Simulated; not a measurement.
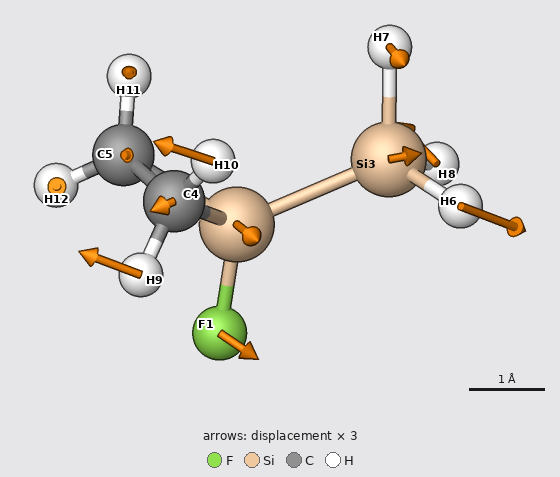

A relaxation of C2H7FSi2 (coarse preliminary run). The starting structure is drawn; orange arrows show the displacements, magnified 3 times. The two geometries are superimposed by the best rigid fit.

A ball-and-stick model, seen at a tilt.

The start comes from a force field.

Computed with an electronic-structure code, RKS PBE-D4/def2-SVP. (force threshold 0.03 eV/Å; at most 200 steps)

### Which element moves most?

Hydrogen: up to 0.46 Å, against 0.26 Å for silicon.

### Describe the change and its energy.

The energy falls by 0.743 eV in 7 accepted moves (8 points after the start). Largest force component: 4.2 eV/Å at the start, 0.028 eV/Å at the end. The line search rejected the trial step at point 3 of the run, counted from 0. The largest move after the best rigid fit is that of an H atom, 0.46 Å. Largest moves by element: H 0.46 Å, Si 0.26 Å, F 0.22 Å, C 0.14 Å. Among the contacts that change: Si–Si 2.207 → 2.325 Å, F–Si 1.549 → 1.648 Å, C–H 1.021 → 1.104 Å, C–H 1.047 → 1.104 Å. Bond angles that change, for instance: Si–Si–C 111.9° → 123.2°, Si–C–H 108.8° → 117.7°, C–C–H 123.9° → 117.5°. The run took 14 s on 4 threads of Arm Neoverse V1 (shared host).
